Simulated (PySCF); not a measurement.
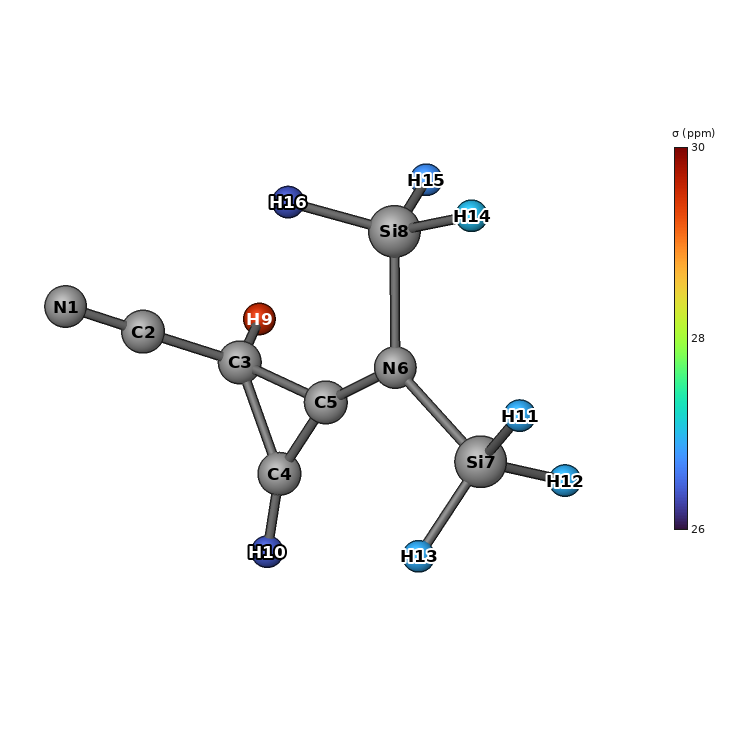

Atoms are coloured by their isotropic NMR shieldings (H only, the others grey). Computed geometry: GFN2-xTB optimisation. No frequency run is at hand to confirm it as a minimum. Method: GIAO PBE0/pcSseg-1 NMR shielding, non-relativistic, gas phase (PySCF 2.14.0).

Give the isotropic NMR shieldings of the H atoms atom by atom.

```
atom  σ (ppm)
  H9    29.53
 H10    26.42
 H11    26.92
 H12    26.92
 H13    26.92
 H14    27.01
 H15    26.76
 H16    26.39
```

The geometry is semi-empirical. Around Si such bond lengths and angles can be off by a tenth of an ångström or more and by several degrees, and values that hang on the shape move with them.

Run time: the PBE0/pcSseg-1 NMR shielding run behind this (16 atoms in its input) took 70 s of wall time on one thread of Arm Neoverse N1, with a peak memory of 0.77 GiB. The host was shared with other jobs, which can slow a run.
